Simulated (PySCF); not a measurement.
# C6H9NOSi (SMILES N#C/C=C/C(=O)CC[SiH3]): what the fields show

```yaml
atoms:
  - { symbol: N, position_ang: [4.8489, 1.6396, 1.2424] }
  - { symbol: C, position_ang: [3.9446, 1.1269, 0.7580] }
  - { symbol: C, position_ang: [2.8385, 0.4991, 0.1603] }
  - { symbol: C, position_ang: [1.6509, 0.3664, 0.7626] }
  - { symbol: C, position_ang: [0.5246, -0.2992, 0.0640] }
  - { symbol: O, position_ang: [0.6595, -0.8072, -1.0254] }
  - { symbol: C, position_ang: [-0.7751, -0.2874, 0.8252] }
  - { symbol: C, position_ang: [-1.9132, -0.9423, 0.0539] }
  - { symbol: Si, position_ang: [-2.4415, 0.0317, -1.4991] }
  - { symbol: H, position_ang: [2.9805, 0.1137, -0.8430] }
  - { symbol: H, position_ang: [1.4773, 0.7434, 1.7603] }
  - { symbol: H, position_ang: [-1.0150, 0.7522, 1.0678] }
  - { symbol: H, position_ang: [-0.5972, -0.8021, 1.7770] }
  - { symbol: H, position_ang: [-2.7703, -1.0499, 0.7212] }
  - { symbol: H, position_ang: [-1.6060, -1.9497, -0.2302] }
  - { symbol: H, position_ang: [-3.5776, -0.6741, -2.0937] }
  - { symbol: H, position_ang: [-2.8720, 1.3614, -1.0435] }
  - { symbol: H, position_ang: [-1.3657, 0.1839, -2.4694] }
```

Geometry: GFN2-xTB.

Level of theory: PBE0/pcSseg-1, SCF density, gas phase, non-relativistic in PySCF 2.14.0.

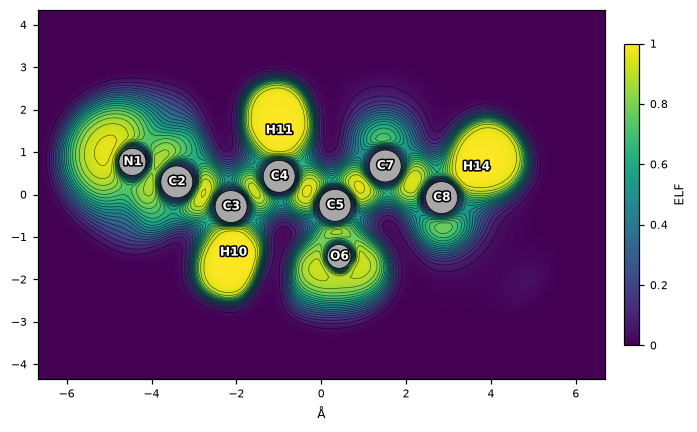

Figure 1. Electron localisation function on the plane of atoms C5, C4 and H11. Grey discs cover the atomic cores.

**Describe what can be read from this map.**

- Atoms in the plane: N, C, O and H.
- C–N (1.15 Å): the ELF peaks at about 0.85 between the atoms: a short, multiple covalent bond.
- C–O (1.21 Å): the ELF peaks at about 0.85 between the atoms; a short, multiple covalent bond.
- C–C (1.34 Å): the ELF peaks at about 0.95 between the atoms (a short, multiple covalent bond).
- C–H (1.08 Å): the ELF climbs to about 1 towards the hydrogen, as it does in any bond to H (an ordinary covalent bond to hydrogen).
- C–C (1.41 Å): the ELF peaks at about 0.95 between the atoms (a covalent bond).
- The ELF also peaks beside O6 and N1, away from the bonds: lone-pair regions.

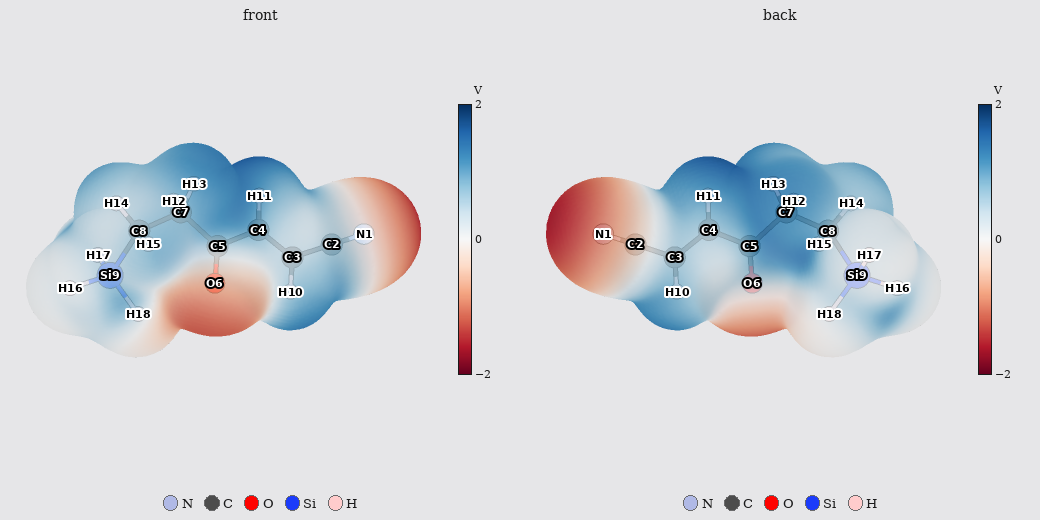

Figure 2. The electrostatic potential painted on the density surface at 0.002 e/bohr³, seen from the front and from behind; red is negative and blue positive.

**Describe the electrostatic potential map.**

The most negative region (about −1.6 V, or −37 kcal/mol for a unit charge) lies over N1, the most positive (about +1.6 V, or +37 kcal/mol for a unit charge) over H11. N1 is a likely acceptor of a hydrogen bond.

**What dipole moment does the calculation give?**

Its dipole moment is 3.40 D.

Timing: the PBE0/pcSseg-1 NMR shielding run behind this (18 atoms in its input) took 89 s of wall time on one thread of Arm Neoverse N1, with a peak memory of 0.92 GiB. The host was shared, so the time is rough.
